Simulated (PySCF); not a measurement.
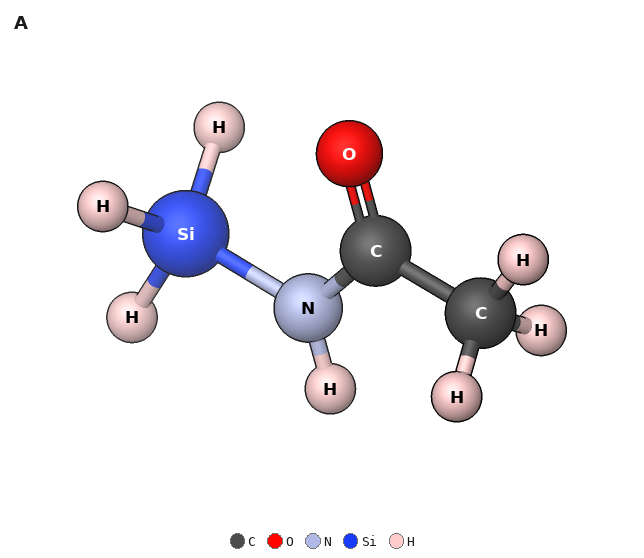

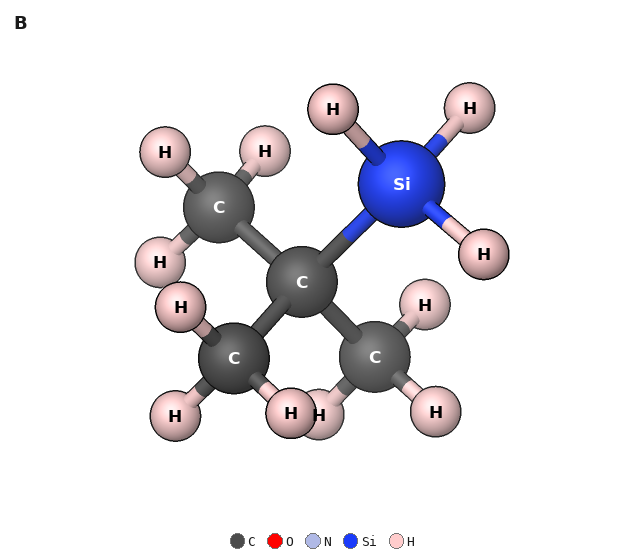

Two related species, optimised with PBE0-D3(BJ)/def2-SVP; properties computed with PySCF 2.14.0. Both: charge 0, singlet.

**Identify both.**

A is C2H7NOSi (CC(=O)N[SiH3]), B is C4H12Si (CC(C)(C)[SiH3]).

Compare them. With PBE0/def2-SVPD: dipole moment (D), HOMO–LUMO gap (eV), HOMO energy (Kohn–Sham orbital) (eV), lowest vertical singlet excitation (eV), mean static polarisability (bohr³). With PBE0-D3(BJ)/def2-SVP: mean Si–H length (Å).

| quantity | A | B |
| --- | --- | --- |
| dipole moment (D) | 3.56 | 0.80 |
| HOMO–LUMO gap (eV) | 7.85 | 8.32 |
| HOMO energy (Kohn–Sham orbital) (eV) | −7.75 | −7.89 |
| lowest vertical singlet excitation (eV) | 5.64 | 7.20 |
| mean static polarisability (bohr³) | 63.7 | 79.7 |
| mean Si–H length (Å) | 1.490 | 1.497 |

Each is one conformer, and no frequency run is at hand to confirm it as a minimum.

Wall times with 12 to 17 atoms in the input: PBE0-D3(BJ)/def2-SVP geometry optimisation (2 runs), 30 to 33 s each; TDDFT PBE0/def2-SVPD (2 runs), 34 to 61 s each. They ran on one thread (processor not recorded). The times give a sense of scale, and aren't a controlled comparison.
